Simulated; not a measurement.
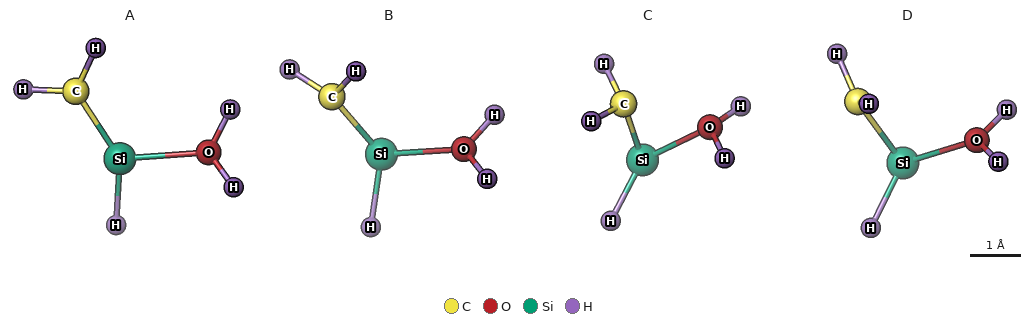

4 geometries from one relaxation of CH₅OSi (charge +1), in shuffled order. Style: ball-and-stick. Shown face on.

The calculation used RKS PBE-D4/def2-SVP. Set-up: force threshold 0.03 eV/Å; at most 250 steps.

Put them in the order of the run, from the start to the converged end.

C, D, B, A. They are steps 0, 4, 8, 23, at +162.7 kcal/mol, +34.5 kcal/mol, +6.95 kcal/mol relative to the last. The energy falls by 162.7 kcal/mol in 20 accepted moves (23 points after the start). The largest force component goes from 15 to 0.026 eV/Å. The line search rejected the trial steps at points 14, 18, 20 of the run, counted from 0. The forces were under the threshold at step 21 (counted from 0), but the run went on from there. The largest move after the best rigid fit is that of an H atom, 1.60 Å. Largest moves by element: H 1.60 Å, C 0.66 Å, O 0.62 Å, Si 0.43 Å. Among the contacts that change: C–O 1.823 → 2.975 Å, C–Si 1.532 → 1.695 Å, O–Si 1.795 → 1.862 Å, H–Si 1.420 → 1.481 Å. Bond angles that change, for instance: C–Si–O 65.9° → 113.5°, C–Si–H 115.5° → 144.6°, O–Si–H 125.7° → 101.9°. The run took 31 s on 2 threads of Arm Neoverse V1 (shared host).
